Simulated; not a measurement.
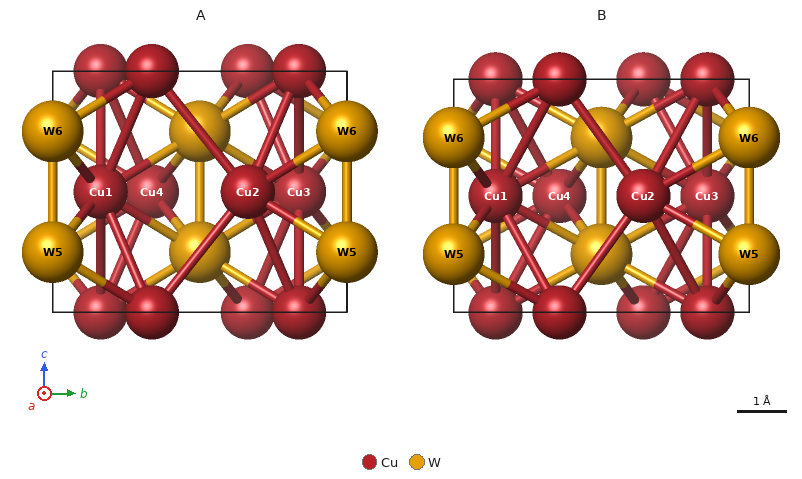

Two geometries of solid Cu$_{2}$W (a generated structure, set up in I4/mcm), drawn at one scale. One is the start of a relaxation, the other its converged end. The picture is a ball-and-stick view of the conventional cell (2 times the calculation's cell), seen along the a axis. Lengths and directions refer to the drawn axes.

Level of theory: DFT PBE, scalar-relativistic, plane waves, PAW. Settings: plane-wave cutoff 420 eV; k-point mesh 10 × 10 × 10; occupations gaussian; smearing width 0.1 eV; no spin polarisation; cell and atoms relaxed; force threshold 0.01 eV/Å; at most 80 steps.

### Which geometry has the lower energy?

Structure B is the relaxed one. The largest moves relative to the cell, 0.18 Å, are those of Cu1, Cu2, Cu3 and Cu4. Cu3 goes along [1 1 0]. W stays in place. Cell: a = b 6.113 → 6.140 Å (+0.4 %), c 5.012 → 4.841 Å (−3.4 %). Volume −2.6 %. Among the contacts that change: Cu1–Cu3 2.818 → 2.463 Å, Cu1–Cu2 3.202 → 2.982 Å, Cu1–Cu3 (another image) 2.923 → 3.064 Å, W5–W6 2.506 → 2.421 Å. The space group stays I4/mcm (No. 140). After 4 accepted moves (6 points after the start) the energy has fallen by 55.5 meV per atom. The largest force component goes from 0.38 to 0.0015 eV/Å. Pressure: 0.67 GPa at the start and 0.01 GPa at the end. The line search rejected the trial step at point 2 of the run, counted from 0. The SCF was repeated once at an unchanged geometry on a basis and grid sized afresh for the cell, which shifted the energy by 0.2 meV per atom at most. The run took 8.6 min on 1 thread of Arm Neoverse N1 (shared host), peak memory 0.68 GiB.
